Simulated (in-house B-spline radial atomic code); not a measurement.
U⁷¹⁺ (Z = 92, 21 electrons); electrons: [Ar] 3d2 7g1 (open shells shared over both j by 2j + 1). The calculation used an in-house B-spline radial code at this level: Dirac-Hartree-Fock, average of configuration, Fermi nucleus, basis-set limit.

```
Z = 92
electrons = 21.0
configuration = [Ar] 3d2 7g1
hamiltonian = dirac
method = hf
spin_polarised = False
nucleus = fermi
rms_radius = 5.8571
mass_number = 238
atomic_mass = 238.050786936
speed_of_light = 137.035999084
```

Wanted: the large and small radial components of the 3d3/2 spinor.

The spinor has κ = 2: the large component has l = 2 and 0 radial nodes, the small one has l = 1. The small component carries 1.0 % of the norm; ⟨r⟩ = 0.125 bohr and the eigenvalue is −8990 eV.

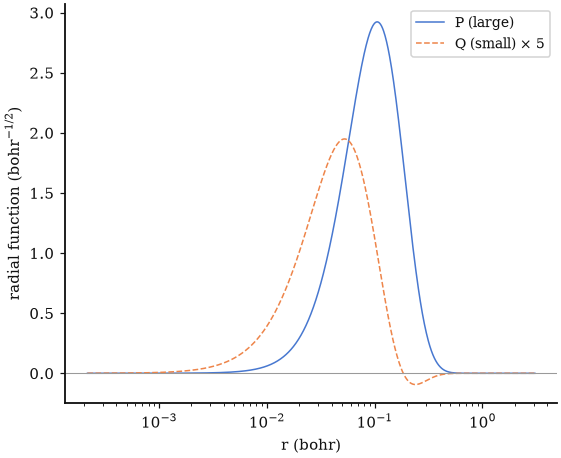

Run time: the calculation behind this took 0.61 s of wall time on one thread (processor not recorded).
